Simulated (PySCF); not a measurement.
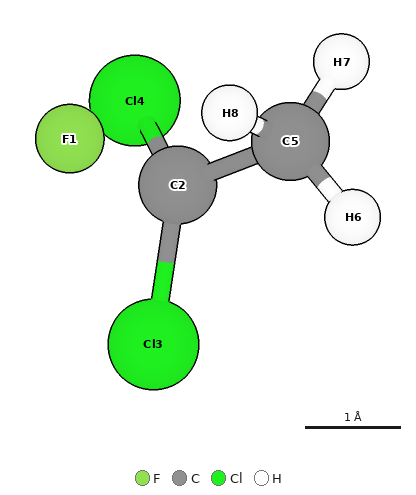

Figure 1. The structure as given in the input (ball-and-stick view, seen at a tilt; atoms are numbered from 1 in the order of the input).

**Geometry relaxation of C₂H₃Cl₂F (part 1 of 2)**

The run: geometry relaxation of C₂H₃Cl₂F. Method and program: RKS PBE0-D4/def2-TZVP, density fitting (PySCF 2.14.0).

The geometry is a transition state displaced along its imaginary mode. The reaction was set up to form F1–H8 and to break F1–C2 and C5–H8 (atoms counted from 1 in the order of the input); sticks are drawn by distance alone.

**The input**
```python
import json, numpy as np
from pyscf import gto, scf, dft, mp, cc
EV, BOHR = 27.211386245988, 0.529177210903
mol = gto.M(atom="""
F -0.719686 -1.123700 1.150098
C -0.253358 -0.472124 -0.362069
Cl 0.737529 -1.679710 -1.042001
Cl -1.730879 -0.253776 -1.175590
C 0.409862 0.726023 0.219330
H 1.491789 0.757168 0.092718
H -0.081402 1.673574 -0.001147
H 0.146145 0.372745 1.118561
""", basis="def2-tzvp", charge=0, spin=0, max_memory=8670, verbose=0)
def mean_field(mol, dm=None):
    mf = dft.RKS(mol, xc="pbe0").density_fit()
    mf.conv_tol = 1e-9; mf.grids.level = 4
    mf.kernel(dm0=dm)
    if not mf.converged: mf = mf.newton().run(mf.mo_coeff, mf.mo_occ)
    assert mf.converged
    return mf
def d4(mol):
    from pyscf.dispersion.dftd4 import DFTD4Dispersion
    real = gto.M(atom=[(mol.atom_pure_symbol(i), mol.atom_coord(i)) for i in range(8)], unit='B', charge=mol.charge, spin=None, basis='def2-svp', verbose=0)
    r = DFTD4Dispersion(real, xc="pbe0", atm=True).get_dispersion(grad=True); return r["energy"], r["gradient"]
def energy_and_gradient(mol, dm=None):
    mf = mean_field(mol, dm); e, g = d4(mol)
    return mf, (mf.e_tot + e) * EV, (mf.nuc_grad_method().kernel()[:8] + g) * EV / BOHR
out = {}
# rational-function steps on a BFGS-updated Hessian; the first Hessian (eV/A^2) comes from GFN2-xTB
H = np.load("h0.npy"); x = mol.atom_coords(unit="A").ravel(); dm = old = None; trust = 0.2; steps = []
for it in range(90):
    mol.set_geom_(x.reshape(-1, 3), unit="A"); mf, e, g = energy_and_gradient(mol, dm); g = g.ravel(); dm = mf.make_rdm1()
    print(f"relax step {it + 1}: E = {e:.6f} eV, largest force component {abs(g).max():.4f} eV/A", flush=True); steps.append([e, x.reshape(-1, 3).tolist(), (-g).reshape(-1, 3).tolist()])
    if abs(g).max() < 0.008: out['converged'] = True; break
    if old is not None:
        s, z = x - old[0], g - old[1]
        if s @ z > 1e-8: H = H + np.outer(z, z) / (s @ z) - np.outer(H @ s, H @ s) / (s @ H @ s)
        trust = max(0.03, trust / 2) if e > old[2] + 1e-4 else min(0.35, trust * 1.3)
    w, V = np.linalg.eigh(H); w = np.maximum(abs(w), 0.08); f = V.T @ g; M = np.diag(np.append(w, 0.0)); M[-1, :-1] = M[:-1, -1] = f
    dx = V @ (-f / (w - np.linalg.eigvalsh(M)[0])); big = np.linalg.norm(dx.reshape(-1, 3), axis=1).max(); dx *= min(1, trust / big)
    old = (x, g, e); x = x + dx
out.update(energy=e, forces=steps[-1][2], positions=steps[-1][1], steps=steps)
out['s2'] = mf.spin_square()[0]; out['nelec'] = mol.nelec
print(f"Total energy {out['energy']:.6f} eV, <S^2> {out['s2']:.4f}")
json.dump(out, open("out.json", "w"), default=float)
```

Command:
```bash
OMP_NUM_THREADS=4 python run.py
```

**Output**
```
relax step 1: E = -29872.948424 eV, largest force component 4.4296 eV/A
relax step 2: E = -29874.107142 eV, largest force component 2.7005 eV/A
relax step 3: E = -29874.488798 eV, largest force component 2.1228 eV/A
relax step 4: E = -29874.478183 eV, largest force component 1.9069 eV/A
relax step 5: E = -29874.580368 eV, largest force component 0.8687 eV/A
relax step 6: E = -29874.597431 eV, largest force component 0.8726 eV/A
relax step 7: E = -29874.618526 eV, largest force component 0.3828 eV/A
relax step 8: E = -29874.619571 eV, largest force component 0.3761 eV/A
relax step 9: E = -29874.622879 eV, largest force component 0.1017 eV/A
relax step 10: E = -29874.616526 eV, largest force component 0.3573 eV/A
relax step 11: E = -29874.623687 eV, largest force component 0.0137 eV/A
relax step 12: E = -29874.623724 eV, largest force component 0.0136 eV/A
relax step 13: E = -29874.623794 eV, largest force component 0.0188 eV/A
relax step 14: E = -29874.624119 eV, largest force component 0.0464 eV/A
relax step 15: E = -29874.624886 eV, largest force component 0.0777 eV/A
relax step 16: E = -29874.626668 eV, largest force component 0.1275 eV/A
relax step 17: E = -29874.630208 eV, largest force component 0.1853 eV/A
relax step 18: E = -29874.636129 eV, largest force component 0.2169 eV/A
relax step 19: E = -29874.644409 eV, largest force component 0.2719 eV/A
relax step 20: E = -29874.653948 eV, largest force component 0.1771 eV/A
relax step 21: E = -29874.702958 eV, largest force component 1.0125 eV/A
relax step 22: E = -29874.703261 eV, largest force component 0.7443 eV/A
relax step 23: E = -29874.538587 eV, largest force component 1.8662 eV/A
relax step 24: E = -29874.747277 eV, largest force component 0.3159 eV/A
relax step 25: E = -29874.695417 eV, largest force component 1.4828 eV/A
relax step 26: E = -29874.777152 eV, largest force component 0.4110 eV/A
relax step 27: E = -29874.784830 eV, largest force component 0.5117 eV/A
relax step 28: E = -29874.795997 eV, largest force component 0.1536 eV/A
relax step 29: E = -29874.801452 eV, largest force component 0.1643 eV/A
relax step 30: E = -29874.804705 eV, largest force component 0.1397 eV/A
relax step 31: E = -29874.805719 eV, largest force component 0.0819 eV/A
relax step 32: E = -29874.805643 eV, largest force component 0.0873 eV/A
relax step 33: E = -29874.806048 eV, largest force component 0.0339 eV/A
relax step 34: E = -29874.806083 eV, largest force component 0.0257 eV/A
relax step 35: E = -29874.806114 eV, largest force component 0.0114 eV/A
relax step 36: E = -29874.806113 eV, largest force component 0.0137 eV/A
relax step 37: E = -29874.806120 eV, largest force component 0.0027 eV/A
```

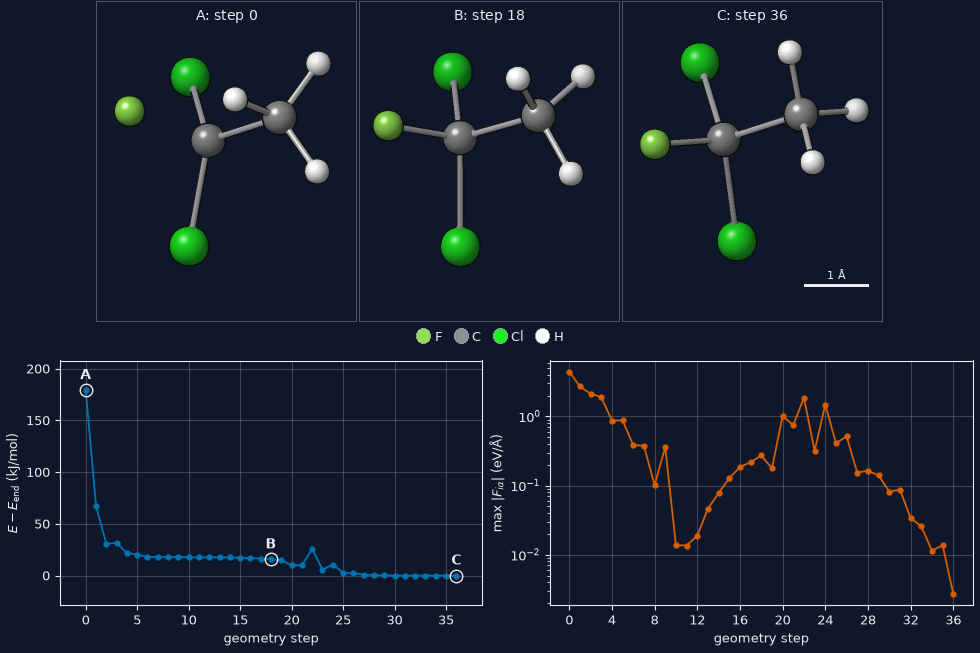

Figure 2. Frames of the relaxation (ball-and-stick view, seen at an oblique angle) above the curves, on which the letters mark them (the first geometry is step 0 here and step 1 in the log).

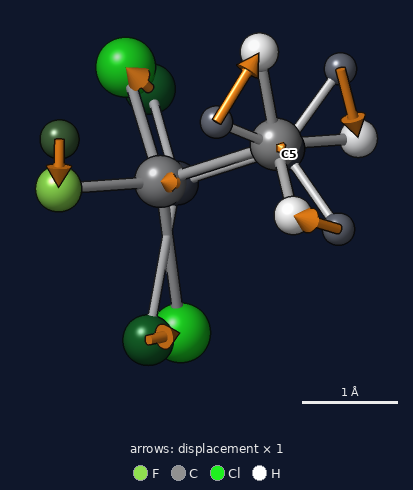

Figure 3. Start (faint) and end (solid) with the displacements as orange arrows, at true length (ball-and-stick view, seen at an oblique angle). The two geometries are laid on each other by the best rigid fit. The energy falls by 179.2 kJ/mol in 36 geometry steps. The largest force component goes from 4.4 to 0.0027 eV/Å. The atom that moves furthest after the best rigid fit is H8 (0.88 Å). Largest moves by element: H 0.88 Å, F 0.53 Å, Cl 0.47 Å, C 0.23 Å. Distances before and after: F1–C2 1.711 → 1.348 Å, C5–H8 1.001 → 1.090 Å, C2–Cl3 1.704 → 1.777 Å, C2–C5 1.488 → 1.502 Å. Among the angles that change: C2–C5–H8 87.1° → 108.9°, Cl3–C2–C5 117.9° → 111.1°, C2–C5–H6 114.8° → 108.9°. (Atoms are counted from 1 in the order of the input.)

```
Total energy -29874.806120 eV, <S^2> 0.0000
```

**Trajectory as extended XYZ (Å, eV, eV/Å), 37 frames, from step=1 to step=37**
```
8
Properties=species:S:1:pos:R:3:forces:R:3 step=1 energy=-29872.94842
F    -0.7197   -1.1237    1.1501    0.2757   0.1406  -2.9070
C    -0.2534   -0.4721   -0.3621   -0.7493  -1.1542   2.2606
Cl    0.7375   -1.6797   -1.0420    0.2063  -0.2568  -0.1197
Cl   -1.7309   -0.2538   -1.1756   -0.3596   0.0687  -0.1966
C     0.4099    0.7260    0.2193    0.7849   1.0608  -3.1268
H     1.4918    0.7572    0.0927   -0.1875  -0.0443  -0.1671
H    -0.0814    1.6736   -0.0011    0.0730  -0.1901  -0.1729
H     0.1461    0.3727    1.1186   -0.0437   0.3757   4.4296
8
Properties=species:S:1:pos:R:3:forces:R:3 step=2 energy=-29874.10714
F    -0.6956   -1.1049    0.9524   -0.6603  -1.1917  -0.0594
C    -0.3030   -0.5428   -0.2132    0.1802   0.2021  -0.7139
Cl    0.7428   -1.6895   -1.0471    0.1516  -0.1658  -0.0721
Cl   -1.7421   -0.2532   -1.1835   -0.2337   0.0657  -0.1270
C     0.4026    0.7154    0.2283    0.2851   0.3893  -1.1701
H     1.4813    0.7504    0.0740   -0.2192  -0.1437  -0.2781
H    -0.0808    1.6604   -0.0204    0.0070  -0.2717  -0.2798
H     0.1947    0.4645    1.2095    0.4891   1.1156   2.7005
8
Properties=species:S:1:pos:R:3:forces:R:3 step=3 energy=-29874.48880
F    -0.7346   -1.1827    0.9074   -0.4972  -0.8340   0.1805
C    -0.3156   -0.5639   -0.1999    0.0671   0.0595  -0.5327
Cl    0.7627   -1.6707   -1.0836   -0.0266  -0.0142   0.0665
Cl   -1.7330   -0.2254   -1.2228   -0.0010  -0.0290   0.0788
C     0.3800    0.6801    0.2449    0.4173   0.9312   2.1228
H     1.4514    0.7134    0.0329   -0.2471  -0.1254  -0.2484
H    -0.0960    1.6142   -0.0626    0.0339  -0.2898  -0.2287
H     0.2851    0.6352    1.3835    0.2540   0.3019  -1.4385
8
Properties=species:S:1:pos:R:3:forces:R:3 step=4 energy=-29874.47818
F    -0.8448   -1.3968    0.6993    0.9779   1.5805  -1.3159
C    -0.2767   -0.5070   -0.2752   -1.1384  -1.9069   0.4195
Cl    0.8564   -1.5349   -1.2142   -0.2113   0.4898   0.3836
Cl   -1.6495   -0.0850   -1.3548    0.5068   0.0684   0.4408
C     0.3727    0.6836    0.4013   -0.3259  -0.5460   0.0102
H     1.4353    0.7091    0.1878    0.0848   0.0487  -0.0241
H    -0.1060    1.6055    0.0904    0.0096   0.0885  -0.0313
H     0.2133    0.5260    1.4661    0.0957   0.1770   0.1172
8
Properties=species:S:1:pos:R:3:forces:R:3 step=5 energy=-29874.58037
F    -0.7950   -1.2999    0.7690   -0.2922  -0.4448   0.8687
C    -0.3071   -0.5547   -0.2139    0.3202   0.5502  -0.4386
Cl    0.8187   -1.6000   -1.1065    0.1012   0.0662  -0.1873
Cl   -1.6941   -0.1477   -1.2483    0.0270   0.1116  -0.1961
C     0.3849    0.6998    0.3542   -0.3232  -0.5575  -0.6895
H     1.4360    0.7018    0.0592   -0.1198   0.0397   0.2402
H    -0.1007    1.5954   -0.0415    0.0923  -0.1059   0.2555
H     0.2579    0.6060    1.4287    0.1950   0.3415   0.1465
8
Properties=species:S:1:pos:R:3:forces:R:3 step=6 energy=-29874.59743
F    -0.7964   -1.3139    0.7571   -0.1735  -0.3133  -0.1997
C    -0.3112   -0.5596   -0.2433    0.1917   0.2459  -0.2240
Cl    0.8447   -1.5442   -1.1883   -0.1895  -0.0018   0.1801
Cl   -1.6615   -0.1007   -1.3185    0.0539  -0.1474   0.1829
C     0.3600    0.6575    0.3528    0.0913   0.1826   0.8726
H     1.4226    0.6932    0.1415    0.0709  -0.0239  -0.2021
H    -0.1099    1.5844    0.0492   -0.0557   0.0765  -0.2282
H     0.2531    0.5879    1.4488    0.0113  -0.0179  -0.3823
8
Properties=species:S:1:pos:R:3:forces:R:3 step=7 energy=-29874.61853
F    -0.8122   -1.3256    0.7527    0.1249   0.1697  -0.2867
C    -0.3024   -0.5480   -0.2453   -0.1848  -0.2156   0.3828
Cl    0.8349   -1.5617   -1.1509    0.0237   0.0020  -0.0467
Cl   -1.6650   -0.1132   -1.2957    0.0178   0.0138  -0.0325
C     0.3697    0.6736    0.3613   -0.0629  -0.0367   0.1318
H     1.4279    0.6961    0.1152    0.0155   0.0014   0.0074
H    -0.1010    1.5892    0.0107    0.0113  -0.0125   0.0136
H     0.2517    0.5990    1.4475    0.0549   0.0787  -0.1697
8
Properties=species:S:1:pos:R:3:forces:R:3 step=8 energy=-29874.61957
F    -0.8054   -1.3594    0.7032   -0.0694  -0.0311   0.2082
C    -0.3056   -0.5464   -0.2398    0.1257   0.0028  -0.3761
Cl    0.8455   -1.5266   -1.1972   -0.0371   0.1199   0.0837
Cl   -1.6595   -0.0887   -1.3067    0.0467   0.0284   0.0780
C     0.3650    0.6702    0.3875   -0.0204  -0.1734  -0.1724
H     1.4228    0.6988    0.1326   -0.0423  -0.0047   0.0342
H    -0.1088    1.5872    0.0498   -0.0186   0.0263  -0.0036
H     0.2545    0.5834    1.4642    0.0153   0.0320   0.1481
8
Properties=species:S:1:pos:R:3:forces:R:3 step=9 energy=-29874.62288
F    -0.8319   -1.3320    0.7193    0.0366  -0.0652   0.0354
C    -0.3008   -0.5517   -0.2431   -0.0927   0.0950  -0.0644
Cl    0.8549   -1.5449   -1.1559   -0.0002  -0.0229   0.0108
Cl   -1.6428   -0.0956   -1.3261    0.0642   0.0013   0.0201
C     0.3650    0.6678    0.3772   -0.1017   0.0328   0.0160
H     1.4251    0.6899    0.1459    0.0593  -0.0015  -0.0208
H    -0.0996    1.5857    0.0193    0.0354  -0.0605   0.0281
H     0.2392    0.6019    1.4587   -0.0006   0.0211  -0.0246
8
Properties=species:S:1:pos:R:3:forces:R:3 step=10 energy=-29874.61653
F    -0.7634   -1.3607    0.7422   -0.0985   0.1544  -0.2257
C    -0.3158   -0.5436   -0.2472    0.2394  -0.2421   0.3573
Cl    0.8168   -1.5211   -1.2149   -0.0479   0.0578  -0.0600
Cl   -1.6953   -0.0826   -1.2460   -0.1425  -0.0462  -0.0570
C     0.3680    0.6659    0.3678    0.2395  -0.0455   0.1691
H     1.4235    0.6966    0.0882   -0.1647   0.0035   0.0686
H    -0.1105    1.5853    0.0548   -0.0621   0.1275  -0.0826
H     0.2866    0.5837    1.4567    0.0369  -0.0088  -0.1698
8
Properties=species:S:1:pos:R:3:forces:R:3 step=11 energy=-29874.62369
F    -0.8147   -1.3432    0.7201   -0.0077  -0.0070   0.0137
C    -0.3059   -0.5476   -0.2438   -0.0011   0.0026  -0.0064
Cl    0.8393   -1.5352   -1.1792    0.0086   0.0040  -0.0090
Cl   -1.6579   -0.0845   -1.3026   -0.0009   0.0027   0.0014
C     0.3677    0.6661    0.3785   -0.0116  -0.0085   0.0126
H     1.4265    0.6883    0.1338    0.0065  -0.0025   0.0036
H    -0.0980    1.5859    0.0345   -0.0002   0.0052  -0.0130
H     0.2531    0.5947    1.4602    0.0064   0.0039  -0.0025
8
Properties=species:S:1:pos:R:3:forces:R:3 step=12 energy=-29874.62372
F    -0.8136   -1.3447    0.7204    0.0105  -0.0033  -0.0067
C    -0.3054   -0.5475   -0.2430    0.0087  -0.0031  -0.0017
Cl    0.8436   -1.5308   -1.1807   -0.0136   0.0072   0.0103
Cl   -1.6574   -0.0859   -1.3017   -0.0052   0.0014  -0.0018
C     0.3663    0.6669    0.3801   -0.0024   0.0000  -0.0064
H     1.4255    0.6895    0.1358   -0.0006  -0.0020   0.0061
H    -0.0994    1.5862    0.0332    0.0057  -0.0072   0.0031
H     0.2522    0.5960    1.4618   -0.0030   0.0074  -0.0026
8
Properties=species:S:1:pos:R:3:forces:R:3 step=13 energy=-29874.62379
F    -0.8170   -1.3427    0.7202    0.0047   0.0078  -0.0168
C    -0.3074   -0.5453   -0.2425   -0.0052   0.0031   0.0035
Cl    0.8360   -1.5306   -1.1829   -0.0045  -0.0013  -0.0020
Cl   -1.6590   -0.0748   -1.2997    0.0069  -0.0098   0.0166
C     0.3698    0.6654    0.3819   -0.0112   0.0188  -0.0130
H     1.4296    0.6816    0.1395   -0.0007  -0.0027   0.0118
H    -0.0897    1.5874    0.0328    0.0121  -0.0163   0.0037
H     0.2522    0.5975    1.4634   -0.0018   0.0008  -0.0034
8
Properties=species:S:1:pos:R:3:forces:R:3 step=14 energy=-29874.62412
F    -0.8185   -1.3419    0.7190   -0.0003   0.0176  -0.0165
C    -0.3107   -0.5410   -0.2421   -0.0164   0.0016   0.0186
Cl    0.8217   -1.5269   -1.1929    0.0088  -0.0080  -0.0220
Cl   -1.6660   -0.0571   -1.2893    0.0080  -0.0154   0.0240
C     0.3759    0.6628    0.3845   -0.0193   0.0464  -0.0059
H     1.4373    0.6659    0.1497    0.0060  -0.0039   0.0142
H    -0.0703    1.5897    0.0305    0.0200  -0.0237  -0.0064
H     0.2499    0.6022    1.4656   -0.0068  -0.0144  -0.0058
```

The PBE0-D4/def2-TZVP run behind this (8 atoms in its input) took 13 min on 4 threads of Intel Xeon at 2.5 GHz. The host was shared with other jobs.
